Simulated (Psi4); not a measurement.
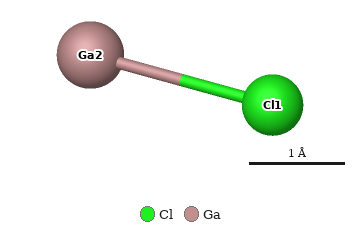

Fig. 1: The input geometry (ball-and-stick view, seen at a tilt; atoms are numbered from 1 in the order of the input). Sticks mark near contacts. Bond lengths as drawn: Cl–Ga 2.22 Å.

## Energy and gradient calculation of GaCl

System: GaCl.
Method: wB97X/cc-pVTZ, RKS (Psi4 1.11).

The run did not end well. The geometry comes from this level: PBE0-D4/def2-TZVP.

### Input (job.json)
```
{
  "schema_name": "qcschema_input",
  "schema_version": 1,
  "molecule": {
    "schema_name": "qcschema_molecule",
    "schema_version": 2,
    "symbols": ["Cl", "Ga"],
    "geometry": [0.0, 0.0, -0.04452195, 0.0, 0.0, 4.14258202],
    "molecular_charge": 0,
    "molecular_multiplicity": 1,
    "fix_symmetry": "c1",
    "fix_com": true,
    "fix_orientation": true
  },
  "driver": "gradient",
  "model": {
    "method": "wb97x",
    "basis": "cc-pVTZ"
  },
  "keywords": {
    "reference": "rks",
    "puream": true,
    "e_convergence": 1e-09,
    "d_convergence": 1e-08,
    "scf_type": "pk",
    "dft_radial_points": 99,
    "dft_spherical_points": 590
  }
}
```

Machine: 1 thread of Intel Xeon @ 2.50GHz (Skylake/Cascade Lake), 189 GiB of memory available, shared host.

Run as:
```bash
psi4 --qcschema job.json -n 1 --memory 2200MB
```

### File result.json
```
{
 "driver": "gradient",
 "model": {
  "method": "wb97x",
  "basis": "cc-pVTZ"
 }
}
```

### What the run reported

| quantity | value |
| --- | --- |
| outcome | stopped at the time limit |
| wall time | 4 min |
| peak memory | 1.3 GiB |

### What went wrong

The run was cut off by its time limit, so the output is incomplete.
